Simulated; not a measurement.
# A hypothetical structure for LuZrSn3

This structure for LuZrSn3 is made up. Its elements were placed in a known structure type with a cell scaled to their sizes. What cell does the guess relax to, and how far off was it?

Program: an electronic-structure code. Level of theory: DFT, PBE, plane-wave PAW, files of the set soft_1, scalar-relativistic, no spin, cell and ions relaxed at zero pressure; PAW set soft_1. Results are calculated unless marked as measured.

**1. Starting point**

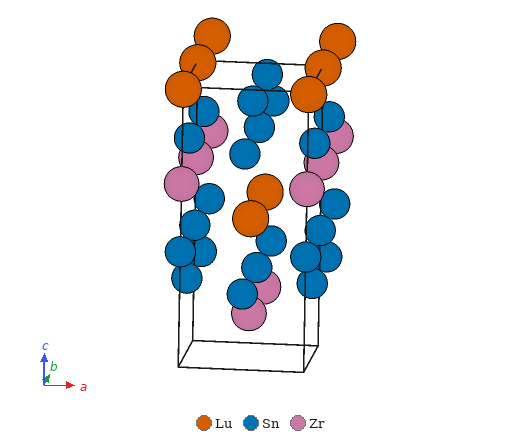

The starting structure, seen slightly off an axis (lutetium orange, tin blue, zirconium pink). 1×2×1 cells are drawn. This picture shows the conventional cell, with its axes. Some periodic images of atoms are drawn too.

As a file:

```cif
data_structure
_symmetry_space_group_name_H-M 'P 1'
_symmetry_Int_Tables_number 1
_cell_length_a 6.4651
_cell_length_b 6.4651
_cell_length_c 6.4651
_cell_angle_alpha 136.112
_cell_angle_beta 136.112
_cell_angle_gamma 63.807
_cell_volume 128.15
loop_
_atom_site_label
_atom_site_type_symbol
_atom_site_fract_x
_atom_site_fract_y
_atom_site_fract_z
_atom_site_occupancy
Lu1 Lu 0.99170 0.99170 0.00000 1
Sn2 Sn 0.77020 0.27020 0.50000 1
Sn3 Sn 0.27020 0.77020 0.50000 1
Sn4 Sn 0.41160 0.41160 0.00000 1
Zr5 Zr 0.65370 0.65370 0.00000 1
```

**2. Relaxation of the guess**

The guessed cell has no reason to be at equilibrium. It is relaxed with the atoms, within the space group of the guess.

The input, input.yaml:

```yaml
crystal:
  lattice:
    - [-2.416, 2.416, 5.4885]
    - [2.416, -2.416, 5.4885]
    - [2.416, 2.416, -5.4885]
  atoms:
    - { symbol: Lu, position: [0.9917, 0.9917, 0.0] }
    - { symbol: Sn, position: [0.7702, 0.2702, 0.5] }
    - { symbol: Sn, position: [0.2702, 0.7702, 0.5] }
    - { symbol: Sn, position: [0.4116, 0.4116, 0.0] }
    - { symbol: Zr, position: [0.6537, 0.6537, 0.0] }
kpoints:
  mp_grid: { grid: [8, 8, 8] }
scf:
  occupations: { method: fermi_dirac, width: 0.05 }
hamiltonian:
  xc: pbe
  pseudopotentials: { kind: paw, paw: { folder: soft_1 } }
relax:
  f_tol: 0.015
  max_steps: 70
  cell: {}
output:
  forces: true
  stress: true
```

Started as:

```bash
$ dft run input.yaml --threads 4 --pin off --max-ram 8192MiB --backend cpu --events-out ev --progress --plain --runs-dir out
```

Numbers of over 12 decimals in the logs are rounded to 6 here.

The log of the run:

```text
Engine: dft, aarch64-unknown-linux-gnu
Pseudopotentials: kind: paw
Pseudopotential: Lu, paw, valence charge 25, recommended cutoff 420 eV (normal), soft_1/Lu.paw
Pseudopotential: Sn, paw, valence charge 14, recommended cutoff 420 eV (normal), soft_1/Sn.paw
Pseudopotential: Zr, paw, valence charge 12, recommended cutoff 420 eV (normal), soft_1/Zr.paw
Functional definition: PBE
  parameter kappa = 0.804
  parameter beta = 0.066725
  exchange = pbe_x(kappa = kappa, mu = beta*pi^2/3)
  correlation = pbe_c(beta = beta)
Crystal: 5 atoms, lattice volume = 128.147 Å³
Basis set: ecut = 420 eV, 2535 PW (Γ), exchange–correlation on 90×90×90 points (8 copies of the dense FFT grid, shifted against one another)
Bands: 48, of which v1, the nominal top of the filled ones, is band 40 counted from 1 (39 counted from 0)
Symmetry: 8 space group operations
Space group: I4mm (ITA 107), of the structure as read, at distance tolerance 5.0e-5 Å
k-points: 59 of 512 (time reversal used)
Non-local potential: Lu, projectors of the file, l = 0: 3, l = 1: 2, l = 2: 2, l = 3: 3
Non-local potential: Sn, projectors of the file, l = 0: 2, l = 1: 2, l = 2: 2, l = 3: 1
Non-local potential: Zr, projectors of the file, l = 0: 3, l = 1: 2, l = 2: 2, l = 3: 1
PAW form: soft (Blöchl's): semilocal exchange-correlation on the pseudo side does not see the compensation charge
PAW one-centre angular grid: Lu, 590 points (default); XC on 64 Gauss nodes
PAW one-centre angular grid: Sn, 590 points (default); XC on 64 Gauss nodes
PAW one-centre angular grid: Zr, 590 points (default); XC on 64 Gauss nodes
Initial density: superposition of atomic densities (chi_scale 0.1, normalization cell, long waves kept (reshape's long-wave potential 0.01 eV rms))
Initial wavefunctions: pseudopotential atomic-orbital guess
Functional: x = pbe(κ = 0.804, μ = 0.219515), c = pbe(β = 0.066725)
SCF iter   1: F=—  HF=-36992.474054 eV  |F-HF|=—  |Δ(HF+E_count)|=         —  Δρ=7.33e-2  dr2=2.35e1  ethr=3.10e-3  ⟨swp⟩=8.2  Hψ=11908  notcnv=0  defer=8
preconditioner: auto → Kerker (q_TF=auto, 2.517 Å⁻¹)  [metal: Δε(μ)=0.037 eV  Ē_g=13.802 eV  σ=0.050 eV  W_gap=0.18  n_scr=32 (ndim 8)  ℏωp=26.0 eV  f_vac=0.000  D(μ)=5.45/eV (n_scr^D=36)]
SCF iter   2: F=—  HF=-36989.877076 eV  |F-HF|=—  |Δ(HF+E_count)|=    2.60e0  Δρ=3.62e-2  dr2=6.33e0  ethr=3.10e-3  ⟨swp⟩=4.8  Hψ=6992  notcnv=0  defer=98
SCF iter   3: F=—  HF=-36989.292320 eV  |F-HF|=—  |Δ(HF+E_count)|=   5.85e-1  Δρ=1.68e-2  dr2=5.19e-1  ethr=3.10e-3  ⟨swp⟩=4.1  Hψ=6721  notcnv=0  defer=91
SCF iter   4: F=—  HF=-36988.784969 eV  |F-HF|=—  |Δ(HF+E_count)|=   5.07e-1  Δρ=5.78e-3  dr2=9.94e-2  ethr=6.57e-4  ⟨swp⟩=4.1  Hψ=9090  notcnv=0  defer=88
SCF iter   5: F=—  HF=-36988.767617 eV  |F-HF|=—  |Δ(HF+E_count)|=   1.74e-2  Δρ=2.72e-3  dr2=9.08e-3  ethr=1.26e-4  ⟨swp⟩=4.0  Hψ=6431  notcnv=0  defer=86
SCF iter   6: F=—  HF=-36988.765184 eV  |F-HF|=—  |Δ(HF+E_count)|=   2.43e-3  Δρ=6.94e-4  dr2=5.76e-4  ethr=1.15e-5  ⟨swp⟩=3.0  Hψ=6446  notcnv=0  defer=86
SCF iter   7: F=—  HF=-36988.765198 eV  |F-HF|=—  |Δ(HF+E_count)|=   1.37e-5  Δρ=2.25e-4  dr2=1.48e-4  ethr=7.29e-7  ⟨swp⟩=2.6  Hψ=5256  notcnv=0  defer=86
SCF iter   8: F=—  HF=-36988.765154 eV  |F-HF|=—  |Δ(HF+E_count)|=   4.36e-5  Δρ=1.25e-4  dr2=3.18e-5  ethr=1.87e-7  ⟨swp⟩=2.0  Hψ=4994  notcnv=0  defer=86
SCF iter   9: F=—  HF=-36988.765066 eV  |F-HF|=—  |Δ(HF+E_count)|=   8.80e-5  Δρ=4.88e-5  dr2=5.77e-6  ethr=4.03e-8  ⟨swp⟩=2.4  Hψ=5194  notcnv=0  defer=86
SCF iter  10: F=—  HF=-36988.765065 eV  |F-HF|=—  |Δ(HF+E_count)|=   1.12e-6  Δρ=1.77e-5  dr2=5.83e-7  ethr=7.31e-9  ⟨swp⟩=2.1  Hψ=4902  notcnv=0  defer=86
SCF iter  11: F=-36988.765065 eV  HF=-36988.765065 eV  |F-HF|=4.30e-8  |Δ(HF+E_count)|=   2.12e-7  Δρ=4.36e-6  dr2=3.58e-8  ethr=1.27e-10  ⟨swp⟩=7.0  Hψ=16544  notcnv=0
SCF 1 converged in 11 iterations: F = -36988.765065 eV  dr2 = 3.58e-8
  greatest PAW one-centre occupation: 0.998 electrons in one spin orbital (limit 2), on the Lu atom at site 0 (counted from 0), in its partial waves of l = 0
relax step   1: F+E_penalty+E_count = -36988.76506499 eV  Δ(F+E_penalty+E_count) = +0.000e0 eV  max|allowed force component| = 7.163e-1 eV/Å  Δτ_max = 0.0000 Å  P = +9.516 GPa  Ω = 128.147 Å³  (11 SCF iters, dr2 threshold 1.00e-7 eV, accepted)
[... from here on, the SCF cycles and remarks between the steps are left out ...]
relax step   2: F+E_penalty+E_count = -36989.27195418 eV  Δ(F+E_penalty+E_count) = -5.069e-1 eV  max|allowed force component| = 6.430e-1 eV/Å  Δτ_max = 0.0716 Å  P = +1.093 GPa  Ω = 142.473 Å³  energy of the carried Pulay correction = -1.638e-3 eV  (10 SCF iters, dr2 threshold 5.00e-7 eV, accepted)
relax step   3: F+E_penalty+E_count = -36989.47932376 eV  Δ(F+E_penalty+E_count) = -2.074e-1 eV  max|allowed force component| = 3.814e-1 eV/Å  Δτ_max = 0.0777 Å  P = -0.568 GPa  Ω = 145.524 Å³  energy of the carried Pulay correction = -1.965e-3 eV  (9 SCF iters, dr2 threshold 5.00e-7 eV, accepted)
relax step   4: F+E_penalty+E_count = -36989.75075950 eV  Δ(F+E_penalty+E_count) = -2.714e-1 eV  max|allowed force component| = 2.483e-1 eV/Å  Δτ_max = 0.1522 Å  P = -0.715 GPa  Ω = 144.762 Å³  energy of the carried Pulay correction = -1.884e-3 eV  (10 SCF iters, dr2 threshold 5.00e-7 eV, accepted)
relax step   5: F+E_penalty+E_count = -36989.98811988 eV  Δ(F+E_penalty+E_count) = -2.374e-1 eV  max|allowed force component| = 1.206e-1 eV/Å  Δτ_max = 0.1237 Å  P = -0.201 GPa  Ω = 142.085 Å³  energy of the carried Pulay correction = -1.596e-3 eV  (10 SCF iters, dr2 threshold 5.00e-7 eV, accepted)
relax step   6: F+E_penalty+E_count = -36990.10442713 eV  Δ(F+E_penalty+E_count) = -1.163e-1 eV  max|allowed force component| = 1.783e-1 eV/Å  Δτ_max = 0.0537 Å  P = -0.181 GPa  Ω = 139.274 Å³  energy of the carried Pulay correction = -1.287e-3 eV  (9 SCF iters, dr2 threshold 5.00e-7 eV, accepted)
relax step   7: F+E_penalty+E_count = -36990.10771200 eV  Δ(F+E_penalty+E_count) = -3.285e-3 eV  max|allowed force component| = 4.881e-2 eV/Å  Δτ_max = 0.0301 Å  P = +0.454 GPa  Ω = 137.185 Å³  energy of the carried Pulay correction = -1.054e-3 eV  (9 SCF iters, dr2 threshold 5.00e-7 eV, accepted)
relax step   8: F+E_penalty+E_count = -36990.10665062 eV  Δ(F+E_penalty+E_count) = +1.061e-3 eV  max|allowed force component| = 4.517e-2 eV/Å  Δτ_max = 0.0264 Å  P = -0.626 GPa  Ω = 139.530 Å³  energy of the carried Pulay correction = -1.316e-3 eV  (8 SCF iters, dr2 threshold 5.00e-7 eV, rejected (line search))
relax step   9: F+E_penalty+E_count = -36990.11017504 eV  Δ(F+E_penalty+E_count) = -2.463e-3 eV  max|allowed force component| = 1.190e-2 eV/Å  Δτ_max = 0.0216 Å  P = +0.013 GPa  Ω = 138.356 Å³  energy of the carried Pulay correction = -1.185e-3 eV  (12 SCF iters, accepted)
relax step  10: F+E_penalty+E_count = -36990.14845928 eV  Δ(F+E_penalty+E_count) = -3.828e-2 eV  max|allowed force component| = 2.102e-2 eV/Å  Δτ_max = 0.0000 Å  P = +0.442 GPa  Ω = 138.356 Å³  stress off target by 1.20e0 GPa  SCF on the basis re-selected at this cell (its energy is not comparable with the rows above)  (10 SCF iters)
relax step  11: F+E_penalty+E_count = -36990.15615283 eV  Δ(F+E_penalty+E_count) = -7.694e-3 eV  max|allowed force component| = 2.076e-2 eV/Å  Δτ_max = 0.0279 Å  P = +0.168 GPa  Ω = 139.028 Å³  energy of the carried Pulay correction = -7.138e-5 eV  (8 SCF iters, dr2 threshold 5.00e-7 eV, accepted)
relax step  12: F+E_penalty+E_count = -36990.15656995 eV  Δ(F+E_penalty+E_count) = -4.171e-4 eV  max|allowed force component| = 1.644e-2 eV/Å  Δτ_max = 0.0071 Å  P = -0.018 GPa  Ω = 139.498 Å³  energy of the carried Pulay correction = -1.236e-4 eV  (7 SCF iters, dr2 threshold 2.99e-7 eV, accepted)
relax step  13: F+E_penalty+E_count = -36990.15659009 eV  Δ(F+E_penalty+E_count) = -2.014e-5 eV  max|allowed force component| = 8.237e-4 eV/Å  Δτ_max = 0.0013 Å  P = -0.004 GPa  Ω = 139.472 Å³  energy of the carried Pulay correction = -1.206e-4 eV  (7 SCF iters, dr2 threshold 1.69e-8 eV, accepted)
relax step  14: F+E_penalty+E_count = -36990.15672523 eV  Δ(F+E_penalty+E_count) = -1.351e-4 eV  max|allowed force component| = 8.719e-4 eV/Å  Δτ_max = 0.0000 Å  P = -0.004 GPa  Ω = 139.472 Å³  stress off target by 4.57e-3 GPa  SCF on the basis re-selected at this cell (its energy is not comparable with the rows above)  (6 SCF iters)
basis re-selected at this cell: Δ(F+E_penalty+E_count) = -1.351e-4 eV, ΔP = -0.000 GPa vs the last step (what re-selecting the basis moved, of the pressure what is left beyond the Pulay correction that the steps carried, after the strain that the cell walked since its last selection, with what the two solves' SCF thresholds leave and, on support functions, any second-order correction that the steps lacked; it is no m [...]
SCF converged after 6 iterations
Free energy (F): -36990.156725 eV
Harris-Foulkes:  -36990.156725 eV  (|F-HF|=1.46e-11)
Internal energy: -36990.119663 eV  (E = F + TS)
E sigma→0 (E₀):  -36990.138194 eV
Entropy (-TS):   -0.037062 eV (-7.412 meV/atom)
Fermi energy:    11.519269 eV
--- Per-component energies (eV) ---
  E_band       = -429.141784
  E_kinetic    = 1237.149374
  E_local      = -12070.776380  (includes V_loc(G=0)·N_el)
  E_nonlocal   = 1189.907346
  E_hartree    = 5338.256338
  E_xc         = -739.433544
  E_vxc        = -675.659509  (∫ρ·V_xc dr)
  E_paw        = -23491.992961  (= ΣΔE_a)
  E_vpaw       = -786.275881  (= ΣTr[D̂ρ^β])
  E_aug_tail   = 0.000849  (compensation charges beyond the density's cutoff)
  E_ewald      = -8453.230684
  E_smearing   = -0.037062  (= −TS)
  E_closure    = -0.000000  (closes the sum)
  Σ components = -36990.156725   (vs F -36990.156725, Δ=0.00e0)
--- Forces (eV/Å), atoms counted from 1 ---
  atom   1  Lu    -0.00000000     0.00000000    -0.00087260
  atom   2  Sn     0.00000000     0.00000000     0.00054223
  atom   3  Sn    -0.00000000     0.00000000     0.00054223
  atom   4  Sn    -0.00000000     0.00000000    -0.00069560
  atom   5  Zr    -0.00000000     0.00000000     0.00048029
  max |Σ_I F_I| component: 3.46e-6 eV/Å
--- Stress (GPa, compression-positive) ---
       -0.004572       0.000000       0.000000
        0.000000      -0.004572       0.000000
        0.000000      -0.000000      -0.001691
  P = ⅓ Tr σ = -0.0036 GPa (-0.036 kbar)
--- Relaxed structure (12 steps of the walk, 11 accepted, 2 SCFs on fresh bases) ---
  F+E_penalty+E_count = -36990.15672523 eV   max|allowed force component| = 8.719e-4 eV/Å   (the final SCF, on the basis selected at the relaxed cell)
  cell:  # Å, volume = 139.4718 Å³
    - [-2.234402, 2.234402, 6.983990]
    - [2.234402, -2.234402, 6.983990]
    - [2.234402, 2.234402, -6.983990]
  atoms:
    - { symbol: Lu, position: [0.952197, 0.952197, 0] }
    - { symbol: Sn, position: [0.778952, 0.278952, 0.5] }
    - { symbol: Sn, position: [0.278952, 0.778952, 0.5] }
    - { symbol: Sn, position: [0.443582, 0.443582, 0] }
    - { symbol: Zr, position: [0.643717, 0.643717, 0] }
```

The job ended after 3 min (4 threads of Arm Neoverse V1, shared host; peak memory 0.71 GiB; 12 min of CPU time).

The steps of the relaxation:

```
step  energy less that of the first step (eV)  largest force component (eV/Å)  pressure (GPa)  volume (Å³)
   1                                   0.0000                          0.7163            9.52       128.15
   2                                  -0.5069                          0.6430            1.09       142.47
   3                                  -0.7143                          0.3814           -0.57       145.52
   4                                  -0.9857                          0.2483           -0.71       144.76
   5                                  -1.2231                          0.1206           -0.20       142.08
   6                                  -1.3394                          0.1783           -0.18       139.27
   7                                  -1.3426                          0.0488            0.45       137.18
   8                                  -1.3416                          0.0452           -0.63       139.53
   9                                  -1.3451                          0.0119            0.01       138.36
 10*                                  -1.3834                          0.0210            0.44       138.36
  11                                  -1.3911                          0.0208            0.17       139.03
  12                                  -1.3915                          0.0164           -0.02       139.50
  13                                  -1.3915                          0.0008            0.00       139.47
 14*                                  -1.3917                          0.0009            0.00       139.47
```

Relaxation steps marked * repeat the geometry before them on a plane-wave basis chosen anew for their cell, so energy and pressure can jump there. Relaxation step 8 was tried and not accepted.

Forces are held to the 8 operations that the run works with; a distortion that breaks them can't arise in this run.

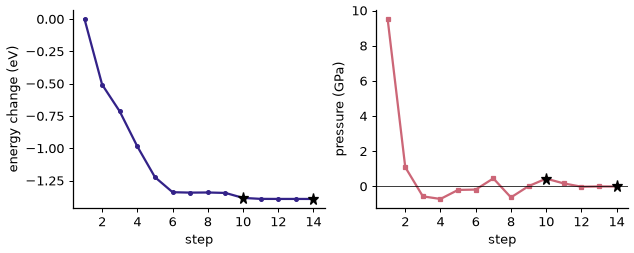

Energy and pressure along the relaxation. Stars mark steps on a basis chosen anew.

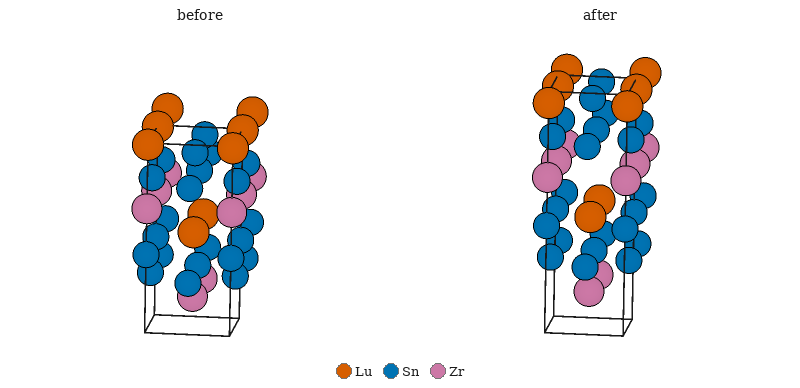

Before and after, at one scale.

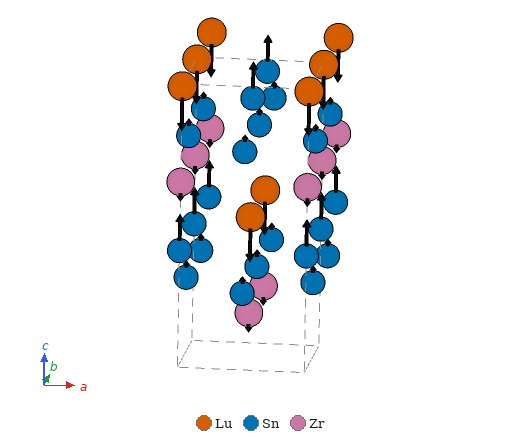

Displacements in the relaxation, exaggerated, measured against the changing cell; the longest in the cell stands for 0.55 Å. 1×2×1 conventional cells are drawn. Some periodic images of atoms are drawn too.

```
     cell as run  before   after   change
           a (Å)   6.465   7.666  +18.6 %
           b (Å)   6.465   7.666  +18.6 %
           c (Å)   6.465   7.666  +18.6 %
           α (°)  136.11  146.11   +7.3 %
           β (°)  136.11  146.11   +7.3 %
           γ (°)   63.81   48.69  -23.7 %
volume (Å³/atom)   25.63   27.89   +8.8 %
```

The atoms that moved most (Å, as changes of fractional coordinates times the final cell):

| atom | dx | dy | dz | length |
| --- | --- | --- | --- | --- |
| Lu1 | 0.000 | 0.000 | -0.552 | 0.552 |
| Sn4 | 0.000 | 0.000 | 0.447 | 0.447 |
| Zr5 | 0.000 | 0.000 | -0.139 | 0.139 |
| Sn2 | 0.000 | 0.000 | 0.122 | 0.122 |
| Sn3 | 0.000 | 0.000 | 0.122 | 0.122 |

Final coordinates:

```cif
data_structure
_symmetry_space_group_name_H-M 'P 1'
_symmetry_Int_Tables_number 1
_cell_length_a 7.6656
_cell_length_b 7.6656
_cell_length_c 7.6656
_cell_angle_alpha 146.106
_cell_angle_beta 146.106
_cell_angle_gamma 48.689
_cell_volume 139.47
loop_
_atom_site_label
_atom_site_type_symbol
_atom_site_fract_x
_atom_site_fract_y
_atom_site_fract_z
_atom_site_occupancy
Lu1 Lu 0.95220 0.95220 0.00000 1
Sn2 Sn 0.77895 0.27895 0.50000 1
Sn3 Sn 0.27895 0.77895 0.50000 1
Sn4 Sn 0.44358 0.44358 0.00000 1
Zr5 Zr 0.64372 0.64372 0.00000 1
```

This step gave:

```
free energy             : -36990.1567 eV
energy at zero smearing : -36990.1382 eV
smearing term TS        : 0.03706 eV
Fermi energy            : 11.52 eV
electrons               : 79
symmetry operations     : 8
pressure                : -0.003612 GPa
```

Shortest distances by pair of elements, guess and relaxed (not always the same contact):

| pair | guess (Å) | relaxed (Å) |
| --- | --- | --- |
| Sn–Zr | 2.658 | 2.795 |
| Sn–Sn | 2.872 | 3.160 |
| Lu–Sn | 3.428 | 3.162 |
| Lu–Zr | 3.710 | 4.140 |
| Lu–Lu | 4.832 | 4.469 |

The relaxation ends with a largest force component of 8.7e-4 eV/Å and a pressure of 0.00 GPa.

**3. Summary of results**

* space group, relaxed: I4mm
* conventional cell: a = 4.469, b = 4.469, c = 13.968 Å; α = 90.0°, β = 90.0°, γ = 90.0°
* volume per atom: 27.89 Å³ (guess 25.63)

In words: LuZrSn3 relaxes to I4mm with a = 4.469, b = 4.469 and c = 13.968 Å. The guessed volume was 8 % too small. The space group I4mm was held in the relaxation, so the end point is a stationary structure within it and may be a saddle against distortions or other arrangements. Mesh and cutoff weren't tested. A vector of the cell changed its length by 19 %, more than the volume shows. Spin-orbit coupling is left out, which can matter for elements this heavy. No dispersion term is used, so weakly bound directions may come out too long. Nothing here tests whether the compound is stable against decomposition.

[Logs are printed without paths, hosts, clocks, repeated set-up lines and the standing remarks that a program may print on its own settings, such as how far it seeks lower states.]

[Hosts, paths, dates, database ids (printed as entryN), source tags and the programs' standing remarks are cut or masked in the printed files.]
